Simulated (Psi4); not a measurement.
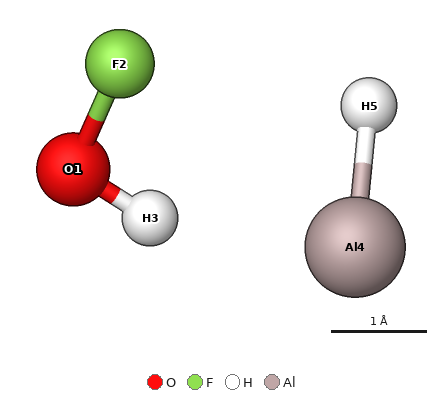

**Figure 1.** The structure (ball-and-stick view, seen at a tilt; atoms are numbered from 1 in the order of the input). Sticks mark near contacts. Bond lengths as drawn: Al–H 1.61 Å, F–O 1.39 Å and H–O 0.97 Å.

Interaction calculation of AlH$_{2}$OF (part 1 of 2)

System: AlH$_{2}$OF, SMILES OF.[AlH].
Method: SAPT0/jun-cc-pVTZ, RHF (Psi4 1.11).

Log
```
=> Loading Basis Set <=

    Name: JUN-CC-PVTZ
    Role: ORBITAL
    Keyword: BASIS

   => Loading Basis Set <=

    Name: JUN-CC-PVTZ
    Role: ORBITAL
    Keyword: BASIS

  //>>>>>>>>>>>>>>>>>>>>>>>>>>>>>>>>>>>//
  //              Dimer HF             //
  //<<<<<<<<<<<<<<<<<<<<<<<<<<<<<<<<<<<//

   => Loading Basis Set <=

    Name: JUN-CC-PVTZ
    Role: ORBITAL
    Keyword: BASIS

         ---------------------------------------------------------
                                   SCF
                              RHF Reference
                        1 Threads,   1525 MiB Core
         ---------------------------------------------------------

  ==> Geometry <==

    Molecular point group: c1
    Full point group: C1

    Geometry (in Angstrom), charge = 0, multiplicity = 1:

       Center              X                  Y                   Z               Mass
    ------------   -----------------  -----------------  -----------------  -----------------
         O            0.414430000000    -0.197140000000     0.208800000000    15.994914619570
         F           -0.212000000000     1.020440000000    -0.004820000000    18.998403162730
         H           -0.202430000000    -0.823300000000    -0.203980000000     1.007825032230
         AL          -1.041930000000     0.755850000000    -4.317040000000    26.981538530000
         H           -1.806930000000     1.647170000000    -3.210880000000     1.007825032230

  Running in c1 symmetry.

  Rotational constants: A =      0.68457  B =      0.02973  C =      0.02870 [cm^-1]
  Rotational constants: A =  20522.75837  B =    891.38495  C =    860.51323 [MHz]
  Nuclear repulsion =   68.023043206007543

  Charge       = 0
  Multiplicity = 1
  Electrons    = 32
  Nalpha       = 16
  Nbeta        = 16

  ==> Algorithm <==

  SCF Algorithm Type is DF.
  DIIS enabled.
  MOM disabled.
  Fractional occupation disabled.
  Guess Type is SAD.
  Energy threshold   = 1.00e-08
  Density threshold  = 1.00e-08
  Integral threshold = 1.00e-12

  ==> Primary Basis <==

  Basis Set: JUN-CC-PVTZ
    Blend: JUN-CC-PVTZ
    Number of shells: 53
    Number of basis functions: 149
    Number of Cartesian functions: 169
    Spherical Harmonics?: true
    Max angular momentum: 3

   => Loading Basis Set <=

    Name: (JUN-CC-PVTZ AUX)
    Role: JKFIT
    Keyword: DF_BASIS_SCF

  ==> Integral Setup <==

  DFHelper Memory: AOs need 0.067 GiB; user supplied 1.118 GiB.
  SCF_SUBTYPE=INCORE selected. In-core MEM_DF algorithm will be used.
  Using in-core AOs.

  ==> MemDFJK: Density-Fitted J/K Matrices <==

    J tasked:                   Yes
    K tasked:                   Yes
    wK tasked:                   No
    Memory [MiB]:              1144
    Algorithm:                 Core
    Schwarz Cutoff:           1E-12
    Mask sparsity (%):       4.3962
    Fitting Condition:        1E-10

   => Auxiliary Basis Set <=

  Basis Set: (JUN-CC-PVTZ AUX)
    Blend: JUN-CC-PVTZ-JKFIT
    Number of shells: 119
    Number of basis functions: 387
    Number of Cartesian functions: 467
    Spherical Harmonics?: true
    Max angular momentum: 4

  Minimum eigenvalue in the overlap matrix is 7.3551807425E-04.
  Reciprocal condition number of the overlap matrix is 1.2152224113E-04.
    Using symmetric orthogonalization.

  ==> Pre-Iterations <==

  SCF Guess: Superposition of Atomic Densities via on-the-fly atomic UHF (no occupation information).

   -------------------------
    Irrep   Nso     Nmo
   -------------------------
     A        149     149
   -------------------------
    Total     149     149
   -------------------------

  ==> Iterations <==

                           Total Energy        Delta E     RMS |[F,P]|

   @DF-RHF iter SAD:  -416.04978213416331   -4.16050e+02   0.00000e+00
   @DF-RHF iter   1:  -417.23545203211927   -1.18567e+00   1.99846e-03 DIIS/ADIIS
   @DF-RHF iter   2:  -417.26798123480336   -3.25292e-02   5.14995e-04 DIIS/ADIIS
   @DF-RHF iter   3:  -417.26987025359796   -1.88902e-03   1.59870e-04 DIIS/ADIIS
   @DF-RHF iter   4:  -417.27014659142486   -2.76338e-04   9.11688e-05 DIIS
   @DF-RHF iter   5:  -417.27021822192478   -7.16305e-05   1.57377e-05 DIIS
   @DF-RHF iter   6:  -417.27022343917412   -5.21725e-06   6.37852e-06 DIIS
   @DF-RHF iter   7:  -417.27022445822115   -1.01905e-06   2.47088e-06 DIIS
   @DF-RHF iter   8:  -417.27022474223520   -2.84014e-07   9.13515e-07 DIIS
   @DF-RHF iter   9:  -417.27022478227843   -4.00432e-08   2.11498e-07 DIIS
   @DF-RHF iter  10:  -417.27022478412238   -1.84394e-09   6.25133e-08 DIIS
   @DF-RHF iter  11:  -417.27022478425818   -1.35799e-10   1.05176e-08 DIIS
   @DF-RHF iter  12:  -417.27022478426068   -2.50111e-12   3.13720e-09 DIIS
  Energy and wave function converged.

  ==> Post-Iterations <==

    Orbital Energies [Eh]
    ---------------------

    Doubly Occupied:

       1A    -58.490112     2A    -26.354408     3A    -20.691507
       4A     -4.901404     5A     -3.210515     6A     -3.210502
       7A     -3.209682     8A     -1.670337     9A     -1.311606
      10A     -0.790570    11A     -0.737239    12A     -0.704156
      13A     -0.602138    14A     -0.539252    15A     -0.503394
      16A     -0.289124

    Virtual:

      17A      0.009287    18A      0.014362    19A      0.043274
      20A      0.048378    21A      0.060166    22A      0.065491
      23A      0.090136    24A      0.101120    25A      0.104909
      26A      0.107920    27A      0.114305    28A      0.128655
      29A      0.158720    30A      0.174911    31A      0.194564
      32A      0.213459    33A      0.228695    34A      0.248902
      35A      0.253630    36A      0.278952    37A      0.299844
      38A      0.333683    39A      0.336738    40A      0.339631
      41A      0.340615    42A      0.347945    43A      0.361022
      44A      0.371300    45A      0.401018    46A      0.434507
      47A      0.457342    48A      0.613756    49A      0.632651
      50A      0.650488    51A      0.699989    52A      0.752954
      53A      0.759022    54A      0.820172    55A      0.847171
      56A      0.858590    57A      0.897432    58A      0.902149
      59A      0.912418    60A      0.914999    61A      0.920018
      62A      0.937601    63A      0.940842    64A      0.953396
      65A      0.954065    66A      0.962823    67A      0.997155
      68A      0.998615    69A      1.024240    70A      1.054761
      71A      1.089307    72A      1.119305    73A      1.155148
      74A      1.169773    75A      1.227640    76A      1.289852
      77A      1.298732    78A      1.319722    79A      1.407692
      80A      1.426807    81A      1.535854    82A      1.613065
      83A      1.638611    84A      1.750781    85A      2.052171
      86A      2.105542    87A      2.115156    88A      2.127231
      89A      2.257879    90A      2.290351    91A      2.346520
      92A      2.369579    93A      2.482852    94A      2.854919
      95A      2.879191    96A      2.894049    97A      3.036347
      98A      3.043060    99A      3.184317   100A      3.205808
     101A      3.283934   102A      3.526491   103A      3.588277
     104A      3.589205   105A      3.657691   106A      3.738590
     107A      3.746022   108A      3.942414   109A      3.977602
     110A      4.119440   111A      4.137123   112A      4.228498
     113A      4.260009   114A      4.270895   115A      4.306741
     116A      4.467161   117A      4.663707   118A      4.762989
     119A      4.794632   120A      5.220246   121A      5.228808
     122A      5.339640   123A      5.459028   124A      5.673118
     125A      5.750297   126A      5.856359   127A      6.462944
     128A      6.814727   129A      6.907480   130A      6.983848
     131A      7.028725   132A      7.030524   133A      7.130185
     134A      7.275563   135A      7.383663   136A      7.391202
     137A      7.454304   138A      7.460664   139A      7.746322
     140A      7.998410   141A      8.089288   142A      8.794953
     143A      9.318252   144A      9.320886   145A      9.535789
     146A      9.565311   147A      9.929501   148A     11.542171
     149A     14.059641

    Final Occupation by Irrep:
              A
    DOCC [    16 ]
    NA   [    16 ]
    NB   [    16 ]

  @DF-RHF Final Energy:  -417.27022478426068

   => Energetics <=

    Nuclear Repulsion Energy =             68.0230432060075429
    One-Electron Energy =                -716.1546417851765227
    Two-Electron Energy =                 230.8613737949083600
    Total Energy =                       -417.2702247842606766

Computation Completed

Properties will be evaluated at   0.000000,   0.000000,   0.000000 [a0]

Properties computed using the SCF density matrix

 Multipole Moments:

 ------------------------------------------------------------------------------------
     Multipole            Electronic (a.u.)      Nuclear  (a.u.)        Total (a.u.)
 ------------------------------------------------------------------------------------

 L = 1.  Multiply by 2.5417464519 to convert [e a0] to [Debye]
 Dipole X            :         26.3584265          -26.7339744           -0.3755479
 Dipole Y            :        -35.0914209           34.5002763           -0.5911445
 Dipole Z            :        109.2337778         -109.4328305           -0.1990527
 Magnitude           :                                                    0.7280866

 ------------------------------------------------------------------------------------

	total time  =          1 seconds =       0.02 minutes

  //>>>>>>>>>>>>>>>>>>>>>>>>>>>>>>>>>>>//
  //            Monomer A HF           //
  //<<<<<<<<<<<<<<<<<<<<<<<<<<<<<<<<<<<//

  ==> Geometry <==

    Molecular point group: c1
    Full point group: C1

    Geometry (in Angstrom), charge = 0, multiplicity = 1:

       Center              X                  Y                   Z               Mass
    ------------   -----------------  -----------------  -----------------  -----------------
         O            0.414430000000    -0.197140000000     0.208800000000    15.994914619570
         F           -0.212000000000     1.020440000000    -0.004820000000    18.998403162730
         H           -0.202430000000    -0.823300000000    -0.203980000000     1.007825032230
      Gh(AL)         -1.041930000000     0.755850000000    -4.317040000000    26.981538530000
      Gh(H)          -1.806930000000     1.647170000000    -3.210880000000     1.007825032230

  Running in c1 symmetry.

  Rotational constants: A =      0.68457  B =      0.02973  C =      0.02870 [cm^-1]
  Rotational constants: A =  20522.75837  B =    891.38495  C =    860.51323 [MHz]
  Nuclear repulsion =   34.420598141556617

  Charge       = 0
  Multiplicity = 1
  Electrons    = 18
  Nalpha       = 9
  Nbeta        = 9

  ==> Iterations <==

                           Total Energy        Delta E     RMS |[F,P]|

   @DF-RHF iter SAD:  -174.12763325200359   -1.74128e+02   0.00000e+00
   @DF-RHF iter   1:  -174.77934970085914   -6.51716e-01   1.88604e-03 DIIS/ADIIS
   @DF-RHF iter   2:  -174.80744810260438   -2.80984e-02   4.98955e-04 DIIS/ADIIS
   @DF-RHF iter   3:  -174.80909187563711   -1.64377e-03   1.59380e-04 DIIS/ADIIS
   @DF-RHF iter   4:  -174.80933492995555   -2.43054e-04   8.87263e-05 DIIS
   @DF-RHF iter   5:  -174.80940119578258   -6.62658e-05   1.54747e-05 DIIS
   @DF-RHF iter   6:  -174.80940580090268   -4.60512e-06   6.40180e-06 DIIS
   @DF-RHF iter   7:  -174.80940679487477   -9.93972e-07   2.45412e-06 DIIS
   @DF-RHF iter   8:  -174.80940707045667   -2.75582e-07   8.79616e-07 DIIS
   @DF-RHF iter   9:  -174.80940710686880   -3.64121e-08   1.92941e-07 DIIS
   @DF-RHF iter  10:  -174.80940710828594   -1.41713e-09   5.66491e-08 DIIS
   @DF-RHF iter  11:  -174.80940710838786   -1.01920e-10   8.32730e-09 DIIS
  Energy and wave function converged.

  ==> Post-Iterations <==

    Final Occupation by Irrep:
              A
    DOCC [     9 ]
    NA   [     9 ]
    NB   [     9 ]

  @DF-RHF Final Energy:  -174.80940710838786

   => Energetics <=

    Nuclear Repulsion Energy =             34.4205981415566171
    One-Electron Energy =                -311.7006520695069298
    Two-Electron Energy =                 102.4706468195624325
    Total Energy =                       -174.8094071083878589

Computation Completed

Properties will be evaluated at   0.000000,   0.000000,   0.000000 [a0]

Properties computed using the SCF density matrix

 Multipole Moments:

 ------------------------------------------------------------------------------------
     Multipole            Electronic (a.u.)      Nuclear  (a.u.)        Total (a.u.)
 ------------------------------------------------------------------------------------

 L = 1.  Multiply by 2.5417464519 to convert [e a0] to [Debye]
 Dipole X            :         -2.6125955            2.2771389           -0.3354566
 Dipole Y            :        -13.5349952           12.8190328           -0.7159625
 Dipole Z            :         -2.9551312            2.6891559           -0.2659754
 Magnitude           :                                                    0.8341920

 ------------------------------------------------------------------------------------

	total time  =          1 seconds =       0.02 minutes

  //>>>>>>>>>>>>>>>>>>>>>>>>>>>>>>>>>>>//
  //            Monomer B HF           //
  //<<<<<<<<<<<<<<<<<<<<<<<<<<<<<<<<<<<//

  ==> Geometry <==

    Molecular point group: c1
    Full point group: C1

    Geometry (in Angstrom), charge = 0, multiplicity = 1:

       Center              X                  Y                   Z               Mass
    ------------   -----------------  -----------------  -----------------  -----------------
      Gh(O)           0.414430000000    -0.197140000000     0.208800000000    15.994914619570
      Gh(F)          -0.212000000000     1.020440000000    -0.004820000000    18.998403162730
      Gh(H)          -0.202430000000    -0.823300000000    -0.203980000000     1.007825032230
         AL          -1.041930000000     0.755850000000    -4.317040000000    26.981538530000
         H           -1.806930000000     1.647170000000    -3.210880000000     1.007825032230

  Running in c1 symmetry.

  Rotational constants: A =      0.68457  B =      0.02973  C =      0.02870 [cm^-1]
  Rotational constants: A =  20522.75837  B =    891.38495  C =    860.51323 [MHz]
  Nuclear repulsion =    4.263685748769675

  Charge       = 0
  Multiplicity = 1
  Electrons    = 14
  Nalpha       = 7
  Nbeta        = 7

  ==> Iterations <==

                           Total Energy        Delta E     RMS |[F,P]|
```

The Psi4 run behind this (5 atoms in its input) took 6 s of wall time on one thread of Intel Xeon Platinum 8581C (Emerald Rapids). The host was shared with other jobs.
